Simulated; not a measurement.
# GeH4O: molecular dynamics, part 2 of 2

Purpose: to follow the molecule's vibrations and see whether its bonds hold. The start is relaxed first. Runs: 250 steps of 0.5 fs at constant energy, with velocities drawn for 400 K; 250 steps of 0.25 fs under a Langevin thermostat at 700 K. SMILES of the start: [OH][GeH3].

RKS BLYP-D4/def2-mTZVP. The steps go on from the part before.

## (7) Positions and forces

Positions (Å) and forces (eV/Å):

```xyz
6
time_fs=15.5 T=248 dE=0.0789
Ge   -0.022   -0.025   -0.051   -0.155   -0.081    0.584
O     0.014   -0.093    1.816   -0.575   -0.133   -0.320
H    -0.877   -0.317    2.216    0.900    0.233   -0.638
H     1.427    0.033   -0.614   -0.040   -0.131    0.361
H    -0.712    1.286   -0.516   -0.161   -0.022    0.032
H    -0.765   -1.299   -0.561    0.032    0.134   -0.019
6
time_fs=31.0 T=230 dE=0.0881
Ge   -0.025   -0.024   -0.041    0.170   -0.408   -0.250
O     0.026   -0.082    1.764   -0.128   -0.093    0.253
H    -0.829   -0.432    2.065   -0.184   -0.025    0.414
H     1.508   -0.121   -0.314   -0.316    0.225   -0.331
H    -0.820    1.234   -0.475    0.230    0.158   -0.154
H    -0.824   -1.263   -0.595    0.229    0.143    0.068
6
time_fs=47.0 T=137 dE=0.1368
Ge   -0.027   -0.026   -0.037    0.315   -0.139   -0.846
O     0.010   -0.086    1.755    1.288    0.559   -0.057
H    -0.705   -0.416    2.290   -1.050   -0.433    0.202
H     1.467    0.035   -0.520   -0.197   -0.243    0.348
H    -0.574    1.316   -0.596   -0.385   -0.015    0.173
H    -0.736   -1.285   -0.661    0.029    0.270    0.180
6
time_fs=62.5 T=167 dE=0.1207
Ge   -0.024   -0.025   -0.050    0.485   -0.312    0.427
O     0.028   -0.080    1.814   -0.937   -0.425   -0.872
H    -0.885   -0.425    1.995    0.562    0.224    0.523
H     1.506   -0.088   -0.426   -0.535    0.157   -0.072
H    -0.807    1.257   -0.437    0.163    0.081   -0.168
H    -0.826   -1.273   -0.604    0.263    0.274    0.163
6
time_fs=78.0 T=220 dE=0.0937
Ge   -0.022   -0.023   -0.046   -0.325   -0.538    0.202
O     0.008   -0.098    1.782    0.150    0.053    0.378
H    -0.806   -0.285    2.313    0.353    0.118   -0.836
H     1.489   -0.018   -0.523   -0.561   -0.010    0.315
H    -0.775    1.257   -0.511    0.076    0.007   -0.029
H    -0.812   -1.310   -0.534    0.307    0.370   -0.031
6
time_fs=94.0 T=162 dE=0.1235
Ge   -0.031   -0.025   -0.033    1.445   -0.215   -1.646
O     0.040   -0.103    1.751   -0.107   -0.002    0.295
H    -0.886   -0.114    2.028   -0.464   -0.038    0.753
H     1.516    0.050   -0.408   -0.626   -0.120    0.104
H    -0.665    1.272   -0.603   -0.276    0.017    0.166
H    -0.663   -1.313   -0.708    0.027    0.358    0.328
6
time_fs=109.5 T=162 dE=0.1237
Ge   -0.023   -0.024   -0.050   -0.102   -0.520    0.713
O     0.015   -0.108    1.788    0.944   -0.218   -0.423
H    -0.789    0.005    2.309   -0.655    0.092   -0.104
H     1.537   -0.017   -0.354   -0.754    0.142   -0.045
H    -0.905    1.202   -0.389    0.226    0.211   -0.275
H    -0.760   -1.293   -0.657    0.341    0.292    0.135
6
time_fs=125.0 T=172 dE=0.1186
Ge   -0.025   -0.025   -0.047    0.806   -0.167   -0.112
O     0.021   -0.128    1.811   -1.072    0.480   -0.565
H    -0.897    0.160    2.094    1.009   -0.337   -0.015
H     1.465    0.150   -0.612   -0.609   -0.284    0.485
H    -0.746    1.269   -0.516   -0.259   -0.063    0.109
H    -0.689   -1.345   -0.603    0.125    0.372    0.098
```

On run 1: The temperature starts at 400 K and averages 202 K in the second half, where it ranges from 128 to 304 K. About half is expected from a start at a minimum: kinetic energy passes into potential energy until both shares match. The total energy strays from its start by at most 0.16 meV/atom, 0.9 % of the mean kinetic energy, which is good for a step of 0.5 fs. No bond forms or breaks.

## (8) Run 2

250 steps of 0.25 fs under a Langevin thermostat at 700 K, from the relaxed start.

File input.yaml:

```yaml
crystal:
  periodic: [false, false, false]
  atoms:
    - { symbol: Ge, position_ang: [-0.02494, -0.024839, -0.043125] }
    - { symbol: O, position_ang: [0.023668, -0.102701, 1.777293] }
    - { symbol: H, position_ang: [-0.871622, -0.142476, 2.165524] }
    - { symbol: H, position_ang: [1.466907, 0.019435, -0.438001] }
    - { symbol: H, position_ang: [-0.773911, 1.254726, -0.511913] }
    - { symbol: H, position_ang: [-0.728002, -1.285545, -0.621278] }
basis:
  gaussian: { orbitals: def2-mTZVP }
hamiltonian:
  xc: blyp
  dispersion: d4
md:
  timestep: 0.25
  n_steps: 250
  ensemble: nvt_langevin
  temperature: 700.0
  initial_velocities: maxwell_boltzmann
  seed: 893823
  friction: 0.005
```

The run is started by

```
dft run input.yaml --threads 1 --pin off --max-ram 2048MiB --backend cpu --events-out ev --progress --plain --runs-dir out
```

Standard output, cut to the lines that bear on the results:

```text
Warning: RAYON_NUM_THREADS=1 ignored (pool sized by the plan → 1); use --threads N
[...]
Functional definition: BLYP
[...]
671 factors; their error is unknown
[...]
mean field -58632.31328073 eV, -2154.6977706575 hartree, gradient 2.7e-5 eV, S^2 0.000000; 0 other end points of the search recorded, 0 dependent functions left out
[...]
reference -58632.31356593 eV, -2154.6977811385 hartree; 22, 22 occupied and 50, 50 virtual orbitals, 671 factors
md step     0: t =     0.00 fs  T =   583.3 K  F+E_penalty+E_count = -58632.46258626 eV  E_kin = 0.452410 eV  (25 SCF iters)
[...]
md step    30: t =     7.50 fs  T =   206.1 K  F+E_penalty+E_count = -58632.13729341 eV  E_kin = 0.159833 eV  (28 SCF iters)
[...]
md step    60: t =    15.00 fs  T =   353.6 K  F+E_penalty+E_count = -58632.23135369 eV  E_kin = 0.274257 eV  (28 SCF iters)
[...]
md step    90: t =    22.50 fs  T =   424.4 K  F+E_penalty+E_count = -58632.32029805 eV  E_kin = 0.329169 eV  (28 SCF iters)
[...]
md step   120: t =    30.00 fs  T =   151.6 K  F+E_penalty+E_count = -58632.12719327 eV  E_kin = 0.117541 eV  (22 SCF iters)
md step   121: t =    30.25 fs  T =   150.7 K  F+E_penalty+E_count = -58632.13155727 eV  E_kin = 0.116879 eV  (22 SCF iters)
md step   122: t =    30.50 fs  T =   152.5 K  F+E_penalty+E_count = -58632.13910980 eV  E_kin = 0.118271 eV  (22 SCF iters)
```

## (9) More of the same log: dynamics from the start

The log, continued, cut to the lines that bear on the results:

```text
md step   123: t =    30.75 fs  T =   176.7 K  F+E_penalty+E_count = -58632.14997438 eV  E_kin = 0.137007 eV  (27 SCF iters)
[...]
md step   155: t =    38.75 fs  T =   428.1 K  F+E_penalty+E_count = -58632.35568689 eV  E_kin = 0.332036 eV  (27 SCF iters)
[...]
md step   187: t =    46.75 fs  T =   226.2 K  F+E_penalty+E_count = -58632.18873183 eV  E_kin = 0.175404 eV  (28 SCF iters)
[...]
md step   219: t =    54.75 fs  T =   499.7 K  F+E_penalty+E_count = -58632.33291602 eV  E_kin = 0.387572 eV  (27 SCF iters)
[...]
md step   249: t =    62.25 fs  T =   408.1 K  F+E_penalty+E_count = -58632.18417839 eV  E_kin = 0.316487 eV  (27 SCF iters)
[...]
md step   250: t =    62.50 fs  T =   402.4 K  F+E_penalty+E_count = -58632.18105028 eV  E_kin = 0.312069 eV  (27 SCF iters)
Total energy: -58632.18133767 eV, -2154.6929218396 hartree
Atom 0 at    -0.007158    -0.099558    -0.055668 Å, force     0.046964     0.635261     0.400309 eV/Å
Atom 1 at     0.106609     0.100927     1.823464 Å, force     0.297196     0.883347    -1.902335 eV/Å
Atom 2 at    -0.287550    -0.655917     2.235098 Å, force    -0.724190    -1.184117     0.809891 eV/Å
Atom 3 at     1.479958     0.342186    -0.403300 Å, force    -0.496184    -0.598534    -0.160148 eV/Å
Atom 4 at    -0.920661     1.006150    -0.756525 Å, force     0.173580    -0.329054     0.484535 eV/Å
Atom 5 at    -0.671869    -1.503502    -0.509807 Å, force     0.702634     0.593096     0.367748 eV/Å
Dipole moment:    -0.124288    -0.306876    -0.187543 e Å
```

Run time: 3.9 min. Hardware: 1 thread of Intel Xeon Platinum 8488C (Sapphire Rapids), shared host; peak memory 0.12 GiB.

## (10) What the atoms did

One step in 13; energies are changes from step 0:

```
time (fs)  T (K)  potential energy change (meV/atom)
      0.0    583                                 0.0
      3.2    402                                27.5
      6.5    216                                52.0
      9.8    181                                59.7
     13.0    222                                54.4
     16.2    369                                35.9
     19.5    447                                21.9
     22.8    414                                23.4
     26.0    185                                48.9
     29.2    150                                54.9
     32.5    276                                36.8
     35.8    329                                26.7
     39.0    420                                17.6
     42.2    421                                19.3
     45.5    266                                42.7
     48.8    209                                52.4
     52.0    253                                48.7
     55.2    542                                19.7
     58.5    513                                24.2
     61.8    413                                44.1
     62.5    402                                46.9
```

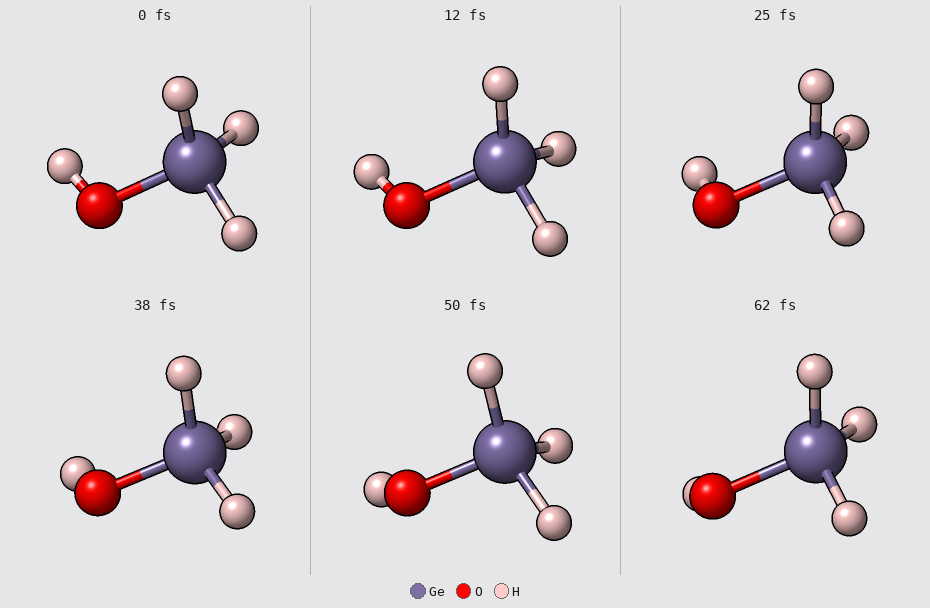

The system at six times, viewed from a chosen angle. Sticks join atoms within a bonding distance in each frame.

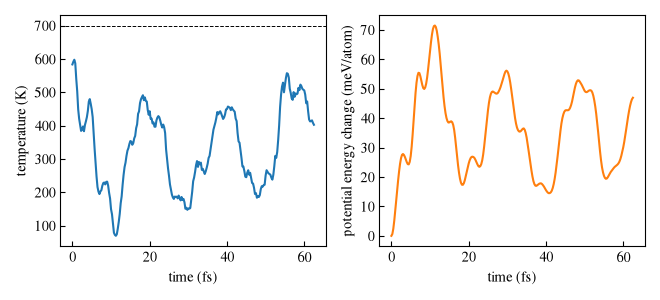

Time series of the run, each on its own scale. The dashed line is the set temperature.

## (11) Positions and forces

Extended XYZ, with forces in eV/Å:

```xyz
6
time_fs=7.8 T=220 dE=0.3163
Ge   -0.024   -0.019   -0.050    0.451   -1.694    0.815
O     0.010   -0.096    1.811    2.195    0.561   -1.780
H    -0.798   -0.234    2.258   -2.159   -0.315    0.841
H     1.482   -0.227   -0.385   -0.013    0.866    0.059
H    -0.898    1.117   -0.601    0.095    0.252   -0.058
H    -0.428   -1.436   -0.615   -0.570    0.329    0.125
6
time_fs=15.5 T=342 dE=0.2334
Ge   -0.025   -0.024   -0.052    0.237   -1.391    0.922
O     0.008   -0.078    1.824    2.129    1.089   -1.980
H    -0.782   -0.363    2.225   -2.217   -0.737    0.886
H     1.489   -0.105   -0.355    0.010    0.598   -0.058
H    -0.911    1.056   -0.722    0.144    0.171    0.181
H    -0.467   -1.454   -0.538   -0.304    0.272    0.048
6
time_fs=23.5 T=403 dE=0.1537
Ge   -0.025   -0.033   -0.049    0.174    0.141    0.583
O     0.016   -0.034    1.812   -0.238    0.173   -0.813
H    -0.808   -0.474    2.094   -0.062   -0.011    0.303
H     1.454    0.324   -0.355   -0.057   -0.436   -0.138
H    -0.856    1.060   -0.772   -0.208    0.198    0.239
H    -0.719   -1.380   -0.412    0.392   -0.066   -0.174
6
time_fs=31.2 T=233 dE=0.2842
Ge   -0.025   -0.040   -0.040   -0.298    0.967   -0.228
O     0.020    0.004    1.784   -1.408   -0.973    0.294
H    -0.767   -0.574    2.064    1.241    0.945   -0.071
H     1.378    0.503   -0.445    0.103   -0.753   -0.043
H    -0.894    1.100   -0.691   -0.199   -0.147    0.268
H    -0.763   -1.373   -0.388    0.562   -0.038   -0.219
6
time_fs=39.0 T=420 dE=0.1054
Ge   -0.024   -0.048   -0.036   -0.380    0.301   -0.527
O     0.013    0.035    1.750   -0.991   -1.135    1.825
H    -0.642   -0.606    2.211    1.272    1.250   -1.042
H     1.378    0.303   -0.568    0.166   -0.107    0.075
H    -1.011    1.042   -0.532   -0.069    0.012   -0.105
H    -0.532   -1.438   -0.433    0.002   -0.321   -0.226
6
time_fs=47.0 T=213 dE=0.2831
Ge   -0.023   -0.053   -0.037    0.304   -1.168   -0.744
O     0.030    0.059    1.742   -0.038   -0.266    1.554
H    -0.472   -0.568    2.324    0.349    0.405   -0.848
H     1.490   -0.003   -0.547   -0.658    0.656    0.209
H    -1.122    1.001   -0.404    0.421   -0.133   -0.366
H    -0.324   -1.543   -0.528   -0.378    0.508    0.194
6
time_fs=54.8 T=500 dE=0.1297
Ge   -0.016   -0.072   -0.049   -0.070   -0.690    0.824
O     0.071    0.081    1.772    0.121    0.186    0.074
H    -0.345   -0.589    2.345   -0.122   -0.116   -0.326
H     1.436    0.065   -0.451    0.493    0.464   -0.320
H    -1.041    0.945   -0.520   -0.144    0.426   -0.284
H    -0.404   -1.484   -0.522   -0.279   -0.271    0.032
6
time_fs=62.5 T=402 dE=0.2815
Ge   -0.007   -0.100   -0.056    0.047    0.635    0.400
O     0.107    0.101    1.823    0.297    0.883   -1.902
H    -0.287   -0.656    2.235   -0.724   -1.184    0.810
H     1.480    0.342   -0.403   -0.496   -0.599   -0.160
H    -0.921    1.006   -0.756    0.174   -0.329    0.484
H    -0.672   -1.504   -0.510    0.703    0.593    0.368
```

On run 2: Against a set 700 K the second half averages 364 K with a spread of 109 K; 33 meV/atom has gone into potential energy, and a thermostat that acts over some 200 fs has not made it up in 62 fs. The bonds all hold.

## (12) What came out

The summary covers parts 1 to 2.

```
                                 quantity                                    value
                  relaxation of the start                  6 moves, 0.081 eV lower
                            run 1: length                      250 steps of 0.5 fs
  run 1: temperature, first and last step                            400 and 172 K
          run 1: temperature, second half            mean 202 K, from 128 to 304 K
     run 1: potential energy, second half  +17 meV/atom from this run's first step
run 1: largest change of the total energy                            0.16 meV/atom
            run 1: bonds formed or broken                                        0
                            run 2: length                     250 steps of 0.25 fs
  run 2: temperature, first and last step                            583 and 402 K
          run 2: temperature, second half            mean 364 K, from 184 to 557 K
     run 2: potential energy, second half  +33 meV/atom from this run's first step
            run 2: bonds formed or broken                                        0
```

Mean temperatures of the second halves: 202 K, 364 K. No bond formed or broke in any run. 62 fs on 6 atoms is far too short and small for converged averages. The nuclei move classically, without zero-point motion, which matters most for hydrogen.
